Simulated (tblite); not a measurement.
Geometry relaxation of SiPNH4S

SiPNH4S, SMILES SP1N[SiH2]1, computed with GFN2-xTB, R-SCC (tblite 0.8.0).

The geometry comes from this level: GFN2-xTB.

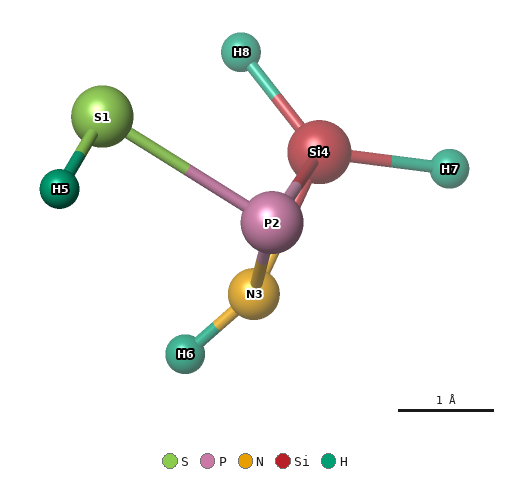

The input geometry (ball-and-stick view, seen at a tilt; atoms are numbered from 1 in the order of the input). Bond lengths as drawn: H–N 1.01 Å, H–S 1.33 Å, H–Si 1.45 Å, N–P 1.75 Å, N–Si 1.72 Å, P–S 2.13 Å and P–Si 2.24 Å.

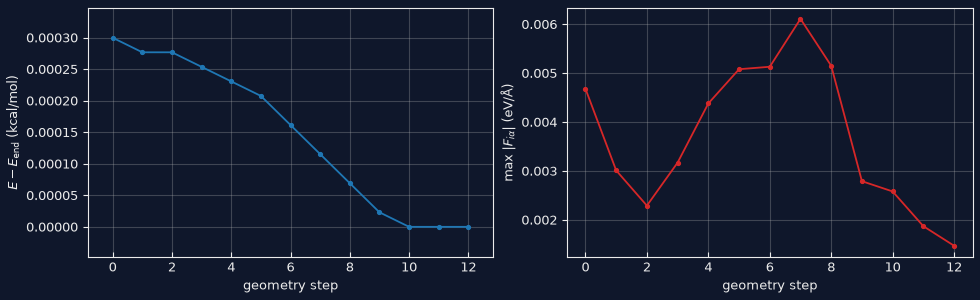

Progress of the relaxation, step by step (steps are counted from 0). Over 12 geometry steps the energy falls by next to nothing (0.0 kcal/mol). The largest force component goes from 0.0047 to 0.0015 eV/Å. No atom moves by more than 0.005 Å after the best rigid fit.

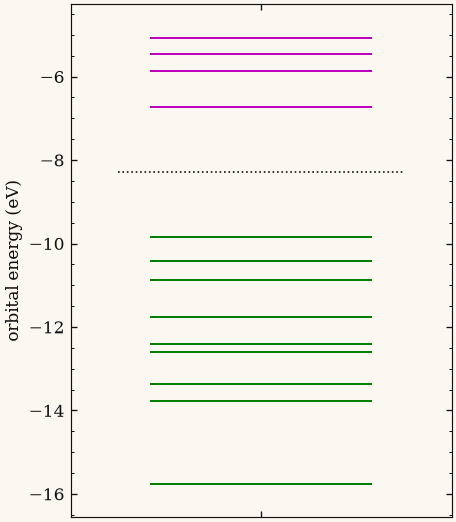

Orbital energies near the frontier; the dotted line parts filled from empty levels, and levels within 0.02 eV of each other stand side by side. Highest filled −9.85 eV, lowest empty −6.73 eV, 3.12 eV apart.

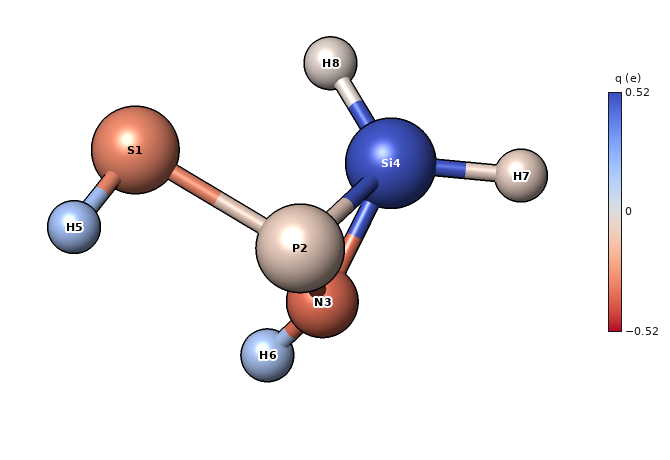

Mulliken charges, as the colour of each atom (ball-and-stick view, seen at a tilt; atoms are numbered from 1 in the order of the input). By element: S −0.29, P −0.08, N −0.36, Si +0.49 and H −0.06 to +0.18 e.

The input and output of the run follow.

## Input file (job.py)
```python
import json
import numpy as np
from tblite.interface import Calculator
from tblite.interface import symbols_to_numbers
from scipy.optimize import minimize

symbols = list(map(str, np.loadtxt("input.xyz", skiprows=2, usecols=0, dtype=str, ndmin=1)))
numbers = np.array(symbols_to_numbers(symbols))
positions = np.loadtxt("input.xyz", skiprows=2, usecols=(1, 2, 3), ndmin=2) / 0.5291772

xtb = Calculator("GFN2-xTB", numbers, positions, charge=0, uhf=0)
xtb.set("verbosity", 0)
xtb.set("accuracy", 0.01)
last, frames, energies, grads = [None], [], [], []

def fun(x):
    xtb.update(x.reshape(-1, 3))
    last[0] = xtb.singlepoint(last[0])
    return float(last[0].get('energy')), last[0].get('gradient').ravel()

def show(x):
    e, g = fun(x)
    frames.append(x.reshape(-1, 3).tolist())
    energies.append(e)
    grads.append(g.reshape(-1, 3).tolist())
    print(f"{len(energies) - 1:4d} {e:16.9f} {np.abs(g).max():12.3e} {np.linalg.norm(g):12.3e}")

print("step      energy/Eh       max grad     grad norm")
show(positions.ravel())
opt = minimize(fun, positions.ravel(), jac=True, method="BFGS", callback=show, options={"gtol": 3e-05, "maxiter": 500})
print("converged:", opt.success, "-", opt.message)
fun(opt.x)
res = last[0]
final = opt.x.reshape(-1, 3)
print("final geometry (angstrom)")
for s, p in zip(symbols, final * 0.529177210903):
    print(f"{s:<2} {p[0]:12.6f} {p[1]:12.6f} {p[2]:12.6f}")
print(f"Total energy: {res.get('energy') * 2625.4996:.8f} kJ/mol")
eps = np.atleast_2d(res.get("orbital-energies")) * 27.211386
occ = np.atleast_2d(res.get("orbital-occupations"))
filled = occ.sum(axis=0) if eps.shape[0] == 1 else occ[0]
homo = np.nonzero(filled > 0.5)[0].max()
print("  MO   occupation   energy/eV")
for i in range(max(0, homo - 4), min(eps.shape[1], homo + 5)):
    print(f"{i + 1:4d} {filled[i]:10.4f} {eps[0, i]:12.4f}")
mu = res.get("dipole") * 2.541746
print(f"Dipole moment: {np.linalg.norm(mu):.4f} D, components " + " ".join(f"{c:.4f}" for c in mu))
q = res.get("charges")
print("Charges:", " ".join(f"{s}{i + 1}={c:+.4f}" for i, (s, c) in enumerate(zip(symbols, q))))
out = {k: np.asarray(res.get(k)).tolist() for k in ("energy", "gradient", "charges", "dipole", "orbital-energies", "orbital-occupations")}
out.update(symbols=symbols, positions=(positions * 0.529177210903).tolist(), final=final.tolist(), frames=frames, step_energies=energies, grads=grads, success=bool(opt.success))
json.dump(out, open("results.json", "w"))
```

## File input.xyz
```
8
start geometry
S     -1.489270     1.289440    -0.875870
P      0.569940     0.763710    -0.778810
N      0.797470     0.126480     0.833440
Si     0.327340    -1.312420     0.024520
H     -1.271320     2.599200    -0.942470
H      0.633390     0.589780     1.710810
H      1.451530    -2.211780    -0.140850
H     -1.019080    -1.844400     0.169230
```

Run as:
```bash
python job.py
```

## Log
```
step      energy/Eh       max grad     grad norm
   0    -12.470608104    9.096e-05    1.847e-04
   1    -12.470608130    5.853e-05    1.207e-04
   2    -12.470608158    4.450e-05    1.094e-04
   3    -12.470608177    6.165e-05    1.263e-04
   4    -12.470608209    8.516e-05    1.516e-04
   5    -12.470608261    9.880e-05    1.828e-04
   6    -12.470608338    9.983e-05    2.128e-04
   7    -12.470608412    1.188e-04    2.104e-04
   8    -12.470608482    1.001e-04    1.798e-04
   9    -12.470608536    5.433e-05    1.475e-04
  10    -12.470608570    5.012e-05    1.201e-04
  11    -12.470608590    3.635e-05    8.914e-05
  12    -12.470608602    2.859e-05    6.706e-05
converged: True - Optimization terminated successfully.
final geometry (angstrom)
S     -1.488422     1.288298    -0.873448
P      0.571049     0.763627    -0.778592
N      0.799837     0.126212     0.833757
Si     0.326985    -1.312113     0.024605
H     -1.271571     2.598183    -0.943678
H      0.630707     0.589811     1.710027
H      1.451190    -2.211027    -0.142054
H     -1.019774    -1.842981     0.169384
Total energy: -32741.57789540 kJ/mol
  MO   occupation   energy/eV
   8     2.0000     -12.4140
   9     2.0000     -11.7632
  10     2.0000     -10.8763
  11     2.0000     -10.4226
  12     2.0000      -9.8544
  13     0.0000      -6.7258
  14     0.0000      -5.8697
  15     0.0000      -5.4575
  16     0.0000      -5.0685
Dipole moment: 2.4303 D, components 0.6843 -1.8978 1.3551
Charges: S1=-0.2950 P2=-0.0771 N3=-0.3570 Si4=+0.4925 H5=+0.1773 H6=+0.1552 H7=-0.0611 H8=-0.0349
```

## Trajectory as extended XYZ (Å, eV, eV/Å), 13 frames, from step=0 to step=12
```
8
Properties=species:S:1:pos:R:3:forces:R:3 step=0 energy=-339.34253
S    -1.4893    1.2894   -0.8759    0.0011  -0.0047   0.0021
P     0.5699    0.7637   -0.7788    0.0001  -0.0013   0.0008
N     0.7975    0.1265    0.8334    0.0028   0.0033   0.0025
Si    0.3273   -1.3124    0.0245   -0.0027  -0.0022  -0.0021
H    -1.2713    2.5992   -0.9425    0.0003   0.0027  -0.0011
H     0.6334    0.5898    1.7108   -0.0019  -0.0003  -0.0013
H     1.4515   -2.2118   -0.1409   -0.0004   0.0009  -0.0009
H    -1.0191   -1.8444    0.1692    0.0008   0.0015  -0.0001
8
Properties=species:S:1:pos:R:3:forces:R:3 step=1 energy=-339.34253
S    -1.4893    1.2894   -0.8759    0.0011  -0.0030   0.0020
P     0.5699    0.7637   -0.7788    0.0002  -0.0015   0.0011
N     0.7975    0.1265    0.8335    0.0025   0.0005  -0.0003
Si    0.3273   -1.3124    0.0245   -0.0012   0.0001  -0.0012
H    -1.2713    2.5992   -0.9425    0.0000   0.0011  -0.0010
H     0.6334    0.5898    1.7108   -0.0022   0.0006   0.0002
H     1.4515   -2.2118   -0.1409   -0.0004   0.0009  -0.0009
H    -1.0191   -1.8444    0.1692    0.0000   0.0013   0.0000
8
Properties=species:S:1:pos:R:3:forces:R:3 step=2 energy=-339.34253
S    -1.4892    1.2893   -0.8758    0.0011   0.0001   0.0018
P     0.5699    0.7637   -0.7788    0.0006  -0.0010   0.0006
N     0.7976    0.1265    0.8335    0.0020  -0.0018  -0.0010
Si    0.3273   -1.3124    0.0245    0.0006   0.0019  -0.0001
H    -1.2713    2.5993   -0.9425   -0.0005  -0.0017  -0.0009
H     0.6333    0.5898    1.7108   -0.0023   0.0007   0.0002
H     1.4515   -2.2117   -0.1409   -0.0005   0.0009  -0.0008
H    -1.0191   -1.8443    0.1692   -0.0010   0.0008   0.0002
8
Properties=species:S:1:pos:R:3:forces:R:3 step=3 energy=-339.34254
S    -1.4892    1.2892   -0.8757    0.0009   0.0017   0.0017
P     0.5700    0.7636   -0.7788    0.0010  -0.0002  -0.0001
N     0.7976    0.1266    0.8335    0.0016  -0.0024  -0.0004
Si    0.3272   -1.3124    0.0244    0.0012   0.0021   0.0005
H    -1.2713    2.5993   -0.9425   -0.0007  -0.0032  -0.0008
H     0.6332    0.5898    1.7108   -0.0022   0.0004  -0.0003
H     1.4515   -2.2117   -0.1409   -0.0005   0.0008  -0.0008
H    -1.0191   -1.8443    0.1692   -0.0014   0.0007   0.0002
8
Properties=species:S:1:pos:R:3:forces:R:3 step=4 energy=-339.34254
S    -1.4891    1.2891   -0.8756    0.0004   0.0030   0.0016
P     0.5700    0.7635   -0.7787    0.0015   0.0011  -0.0011
N     0.7978    0.1265    0.8335    0.0012  -0.0026   0.0006
Si    0.3272   -1.3124    0.0244    0.0015   0.0016   0.0013
H    -1.2713    2.5993   -0.9426   -0.0008  -0.0044  -0.0007
H     0.6331    0.5898    1.7108   -0.0019   0.0000  -0.0011
H     1.4515   -2.2117   -0.1410   -0.0003   0.0007  -0.0009
H    -1.0191   -1.8442    0.1692   -0.0016   0.0007   0.0003
8
Properties=species:S:1:pos:R:3:forces:R:3 step=5 energy=-339.34254
S    -1.4890    1.2890   -0.8754   -0.0003   0.0039   0.0014
P     0.5701    0.7635   -0.7787    0.0023   0.0029  -0.0021
N     0.7980    0.1265    0.8335    0.0006  -0.0025   0.0014
Si    0.3272   -1.3123    0.0243    0.0013   0.0005   0.0024
H    -1.2714    2.5992   -0.9427   -0.0007  -0.0051  -0.0006
H     0.6329    0.5898    1.7107   -0.0017  -0.0006  -0.0018
H     1.4514   -2.2116   -0.1411    0.0000   0.0003  -0.0009
H    -1.0192   -1.8441    0.1693   -0.0015   0.0007   0.0003
8
Properties=species:S:1:pos:R:3:forces:R:3 step=6 energy=-339.34254
S    -1.4888    1.2888   -0.8750   -0.0014   0.0036   0.0013
P     0.5702    0.7633   -0.7786    0.0031   0.0051  -0.0030
N     0.7985    0.1264    0.8336   -0.0002  -0.0017   0.0018
Si    0.3271   -1.3122    0.0243    0.0007  -0.0013   0.0038
H    -1.2714    2.5990   -0.9429   -0.0002  -0.0046  -0.0006
H     0.6324    0.5899    1.7106   -0.0013  -0.0014  -0.0025
H     1.4513   -2.2114   -0.1413    0.0005  -0.0005  -0.0010
H    -1.0193   -1.8439    0.1693   -0.0012   0.0008   0.0002
8
Properties=species:S:1:pos:R:3:forces:R:3 step=7 energy=-339.34254
S    -1.4886    1.2887   -0.8745   -0.0022   0.0017   0.0012
P     0.5704    0.7633   -0.7786    0.0032   0.0061  -0.0027
N     0.7990    0.1263    0.8337   -0.0008  -0.0004   0.0010
Si    0.3271   -1.3121    0.0242   -0.0001  -0.0026   0.0045
H    -1.2715    2.5987   -0.9431    0.0004  -0.0026  -0.0006
H     0.6319    0.5899    1.7105   -0.0010  -0.0020  -0.0025
H     1.4512   -2.2112   -0.1415    0.0011  -0.0013  -0.0011
H    -1.0194   -1.8436    0.1693   -0.0006   0.0009   0.0001
8
Properties=species:S:1:pos:R:3:forces:R:3 step=8 energy=-339.34254
S    -1.4885    1.2886   -0.8741   -0.0021  -0.0009   0.0011
P     0.5707    0.7633   -0.7786    0.0024   0.0052  -0.0013
N     0.7994    0.1262    0.8338   -0.0010   0.0012  -0.0007
Si    0.3270   -1.3121    0.0243   -0.0005  -0.0028   0.0042
H    -1.2716    2.5985   -0.9434    0.0010   0.0002  -0.0006
H     0.6314    0.5899    1.7103   -0.0008  -0.0020  -0.0017
H     1.4512   -2.2110   -0.1417    0.0013  -0.0018  -0.0011
H    -1.0196   -1.8434    0.1693   -0.0002   0.0010   0.0000
8
Properties=species:S:1:pos:R:3:forces:R:3 step=9 energy=-339.34255
S    -1.4884    1.2885   -0.8738   -0.0013  -0.0027   0.0010
P     0.5709    0.7634   -0.7786    0.0009   0.0026   0.0006
N     0.7997    0.1261    0.8339   -0.0009   0.0024  -0.0022
Si    0.3270   -1.3120    0.0244   -0.0001  -0.0019   0.0028
H    -1.2716    2.5983   -0.9435    0.0011   0.0022  -0.0007
H     0.6310    0.5899    1.7102   -0.0008  -0.0016  -0.0006
H     1.4511   -2.2110   -0.1419    0.0011  -0.0019  -0.0009
H    -1.0197   -1.8432    0.1694    0.0000   0.0009   0.0000
8
Properties=species:S:1:pos:R:3:forces:R:3 step=10 energy=-339.34255
S    -1.4884    1.2884   -0.8736   -0.0002  -0.0026   0.0008
P     0.5710    0.7635   -0.7786   -0.0005   0.0003   0.0016
N     0.7998    0.1261    0.8338   -0.0007   0.0025  -0.0026
Si    0.3270   -1.3121    0.0245    0.0007  -0.0006   0.0012
H    -1.2716    2.5982   -0.9436    0.0009   0.0023  -0.0006
H     0.6309    0.5899    1.7101   -0.0007  -0.0011   0.0003
H     1.4512   -2.2110   -0.1419    0.0006  -0.0016  -0.0008
H    -1.0197   -1.8431    0.1694   -0.0001   0.0008   0.0001
8
Properties=species:S:1:pos:R:3:forces:R:3 step=11 energy=-339.34255
S    -1.4884    1.2884   -0.8735    0.0005  -0.0011   0.0006
P     0.5710    0.7636   -0.7786   -0.0013  -0.0011   0.0014
N     0.7998    0.1262    0.8338   -0.0005   0.0019  -0.0017
Si    0.3270   -1.3121    0.0246    0.0013   0.0004   0.0000
H    -1.2716    2.5982   -0.9436    0.0004   0.0011  -0.0006
H     0.6308    0.5898    1.7101   -0.0006  -0.0006   0.0007
H     1.4512   -2.2110   -0.1420    0.0002  -0.0013  -0.0005
H    -1.0197   -1.8430    0.1694    0.0000   0.0008   0.0001
8
Properties=species:S:1:pos:R:3:forces:R:3 step=12 energy=-339.34255
S    -1.4884    1.2883   -0.8734    0.0006   0.0004   0.0005
P     0.5710    0.7636   -0.7786   -0.0014  -0.0012   0.0005
N     0.7998    0.1262    0.8338   -0.0004   0.0010  -0.0004
Si    0.3270   -1.3121    0.0246    0.0015   0.0006  -0.0006
H    -1.2716    2.5982   -0.9437    0.0001  -0.0002  -0.0005
H     0.6307    0.5898    1.7100   -0.0005  -0.0003   0.0007
H     1.4512   -2.2110   -0.1421   -0.0001  -0.0010  -0.0004
H    -1.0198   -1.8430    0.1694    0.0002   0.0008   0.0002
```

## Summary

```json
{"quantity": "outcome", "value": "converged"}
{"quantity": "total energy", "value": "−12.470609 hartree"}
{"quantity": "basis functions", "value": "35"}
{"quantity": "largest force", "value": "0.002 eV/Å"}
{"quantity": "HOMO", "value": "−9.85 eV"}
{"quantity": "LUMO", "value": "−6.73 eV"}
{"quantity": "dipole moment", "value": "2.43 D"}
{"quantity": "hardware", "value": "1 thread of Intel Xeon @ 2.50GHz (Skylake/Cascade Lake), 189 GiB of memory available, shared host"}
{"quantity": "wall time", "value": "1.5 s"}
{"quantity": "peak memory", "value": "0.081 GiB"}
```
